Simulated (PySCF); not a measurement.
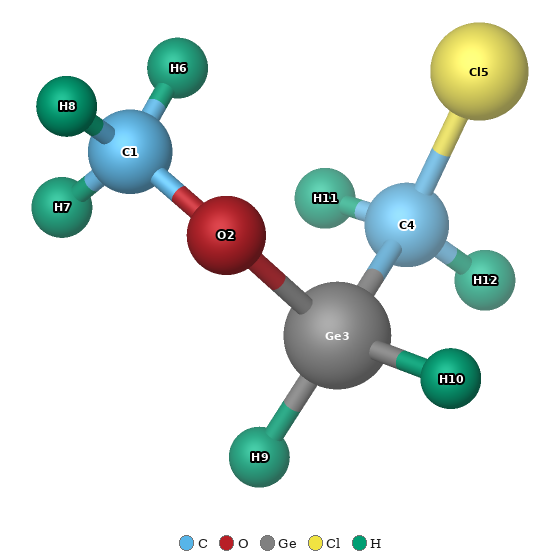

The molecule: C₂H₇ClGeO, SMILES C[O][GeH2][CH2]Cl, singlet.

GIAO shifts, PBE0/pcSseg-1 (IEF-PCM chloroform), PySCF, at a PBE0-D3(BJ)/def2-SVP geometry (no frequency check), against GeMe₄ for ⁷³Ge computed at the same level. fully decoupled, line heights follow the number of nuclei, widths are arbitrary (no quadrupolar broadening); values of one conformer, averaged over nuclei that symmetry or rotation about single bonds exchange, these motions taken as fast; other conformers aren't averaged in.

### Predict the ⁷³Ge spectrum.

1 signal.


```tsv
δ (ppm)	nuclei	atoms
−16.3	1	Ge3
```

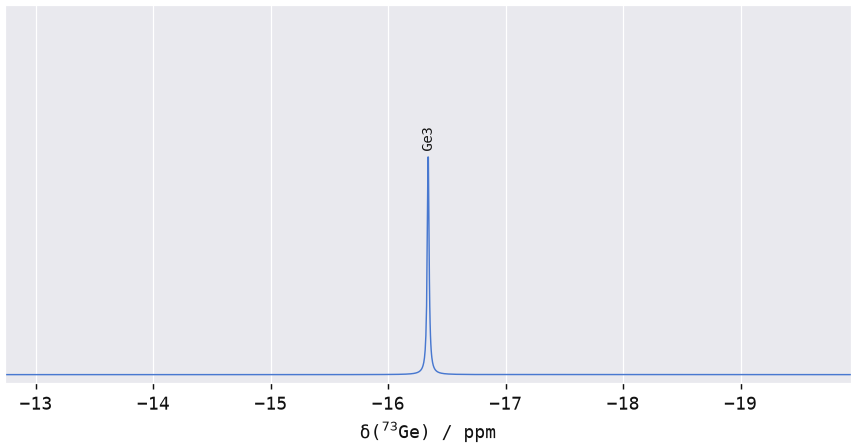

Note: relativity, spin-orbit coupling included, is left out, which matters for Ge nuclei and their neighbours.

Run time: the PBE0/pcSseg-1 NMR shielding run behind this (12 atoms in its input) took 12 s on one thread of AMD EPYC 9R14, with a peak memory of 0.95 GiB. The host was shared, so the time is rough.
